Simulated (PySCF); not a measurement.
## C6H6FOS: EPR calculation

C6H6FOS, multiplicity 2, computed with UKS B3LYP, pcH-1 on C F H O S, non-relativistic, mean-field spin-orbit, GIAO (PySCF 2.14.0).

It belongs to a series of runs on one base structure; here: H removed from sp3 C.

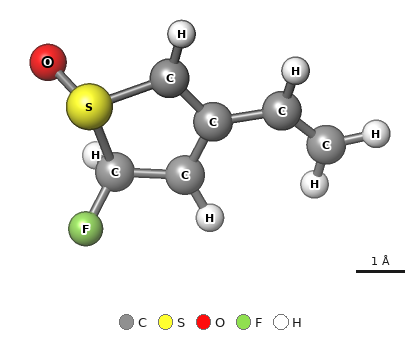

**Figure 1.** The structure as given in the input (ball-and-stick view, seen at a tilt). Bond lengths as drawn: C–C 1.33 to 1.47 Å, C–F 1.37 Å, C–H 1.07 to 1.10 Å, C–S 1.78 to 1.91 Å and O–S 1.46 Å.

### Input
```
{"job": {"kind": "epr", "basis": "pcH-1"}, "charge": 0, "multiplicity": 2}
C      2.548072    -0.319464     0.779391
C      1.801462     0.009712    -0.265767
C      0.344660     0.106196    -0.262369
C     -0.373715     0.247928    -1.438759
S     -2.095144     0.630201    -1.199294
O     -2.910586    -0.361873    -1.893393
C     -1.891062     0.039051     0.610005
F     -2.615049     0.816250     1.469840
C     -0.445819     0.070078     0.875131
H      2.123870    -0.551637     1.741023
H      3.620232    -0.373100     0.706247
H      2.265586     0.219793    -1.219846
H      0.051073     0.295753    -2.423254
H     -2.344913    -0.961231     0.615425
H     -0.083079     0.140332     1.883709
```

The first line tells a small driver script what to run in PySCF; the rest is the geometry in Å.

Hardware: 1 CPU thread, shared host.

Launched with:
```bash
OMP_NUM_THREADS=1 python <driver script> task.json out
```

### Log
```
UKS, coarse grid
  cycle   1  E = -805.15868030  |g| = 7.88e-01
  cycle   2  E = -802.96013354  |g| = 2.20e+00
  cycle   3  E = -805.29556663  |g| = 4.19e-01
  cycle   4  E = -805.37801325  |g| = 1.36e-01
  cycle   5  E = -805.38482056  |g| = 4.42e-02
  cycle   6  E = -805.38560313  |g| = 2.08e-02
  cycle   7  E = -805.38584668  |g| = 7.30e-03
  cycle   8  E = -805.38589386  |g| = 4.05e-03
  cycle   9  E = -805.38591187  |g| = 2.53e-03
  cycle  10  E = -805.38591788  |g| = 1.13e-03
  cycle  11  E = -805.38591874  |g| = 8.23e-04
UKS, final grid
  cycle   1  E = -805.38594696  |g| = 1.51e-03
  cycle   2  E = -805.38594360  |g| = 3.17e-03
  cycle   3  E = -805.38594812  |g| = 3.00e-04
  cycle   4  E = -805.38594818  |g| = 1.24e-04
  cycle   5  E = -805.38594823  |g| = 1.08e-04
  cycle   6  E = -805.38594825  |g| = 3.81e-05
  cycle   7  E = -805.38594825  |g| = 8.33e-06
E = -805.38594825 Eh   <S^2> = 0.7801 (exact 0.7500)
g shifts (ppm)      1          2          3
  rmc          -157       -157       -157
  gc            -10         49         42
  oz_so       -1226        793       1557
  total       -1394        684       1442
hyperfine (MHz)  atom isotope    a_iso     a_fc   dipolar eigenvalues
    0   13C      -7.44      -7.45    -12.32      5.81      6.52
    1   13C      10.74      10.75     -3.76     -2.29      6.05
    2   13C     -42.49     -42.51    -24.86     11.00     13.86
    3   13C      58.85      58.79    -45.96    -44.66     90.62
    4   33S       5.56       5.62     -6.85     -6.15     13.00
    5   17O      -7.38      -7.30    -13.49      5.71      7.78
    6   13C     -24.50     -24.49     -3.63     -0.46      4.09
    7   19F      73.26      72.95    -26.10    -22.49     48.59
    8   13C      53.84      53.92    -51.92    -50.34    102.26
    9    1H       5.20       5.20     -4.57     -2.00      6.57
   10    1H       5.20       5.20     -1.46     -0.91      2.37
   11    1H      -4.53      -4.54     -1.73     -1.59      3.32
   12    1H     -34.79     -34.83    -22.28     -0.96     23.23
   13    1H      71.34      71.35     -3.41     -1.67      5.08
   14    1H     -41.87     -41.87    -25.26     -0.63     25.89
```

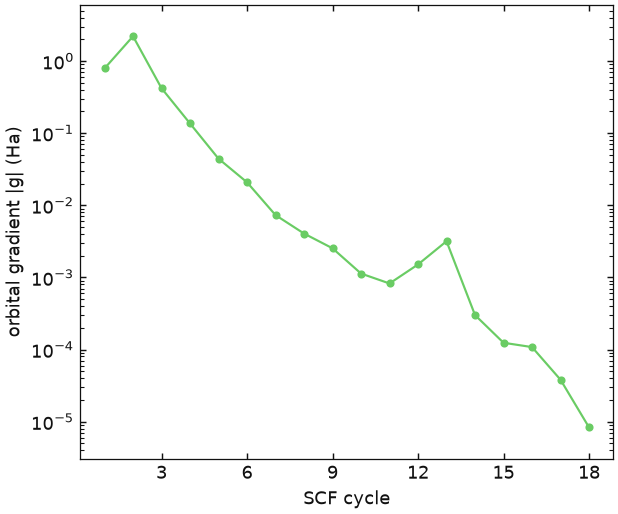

**Figure 2.** Convergence of the self-consistent field: orbital gradient |g| against the SCF cycle. All cycles printed in the log are drawn one after another.

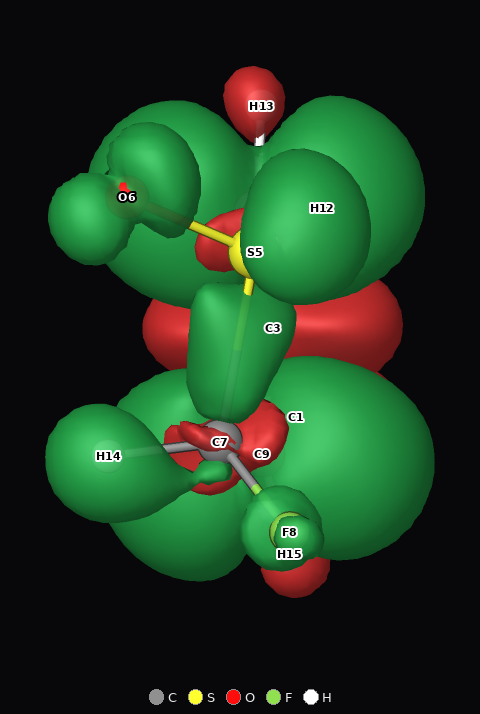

**Figure 3.** Isosurfaces of the spin density (α minus β) at +0.01 (green) and −0.01 e/Å³ (red), seen at an oblique angle. The unpaired spin (1 electron) lies mostly on C9 (about 0.4), C4 (about 0.4) and S5 (about 0.1), in electrons by Hirshfeld's partition.

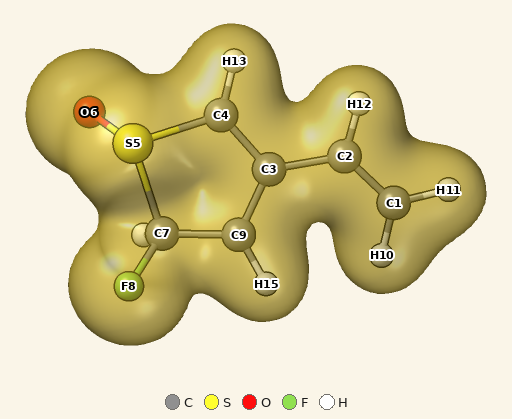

**Figure 4.** Isosurface of the total electron density at 0.1 e/Å³ (yellow), seen at a tilt. At this value the surface is in one piece. On the grid the lowest density along these lines, outside the cores, is 2.3 e/Å³ (C–C, 1.33 Å), 1.7 e/Å³ (C–F, 1.37 Å), 1.9 e/Å³ (S–O, 1.46 Å) and 1.4 e/Å³ (C–S, 1.78 Å).

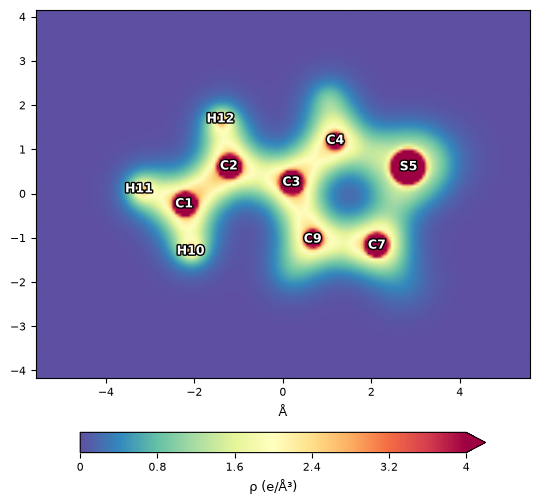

**Figure 5.** Total electron density on the plane of atoms C3, C2 and H12. C–C (1.33 Å): ρ at the midpoint is about 2.3 e/Å³. C–C (1.39 Å): ρ at the midpoint is about 2.1 e/Å³. C–C (1.46 Å): ρ at the midpoint is about 1.9 e/Å³.

### Summary

```json
{"quantity": "outcome", "value": "converged"}
{"quantity": "total energy", "value": "−805.385948 hartree"}
{"quantity": "⟨S²⟩", "value": "0.780"}
{"quantity": "isotropic g", "value": "2.0026"}
{"quantity": "wall time", "value": "3.2 min"}
{"quantity": "peak memory", "value": "0.97 GiB"}
```

Hardware used: one thread of Arm Neoverse N1. The machine was shared with other jobs.
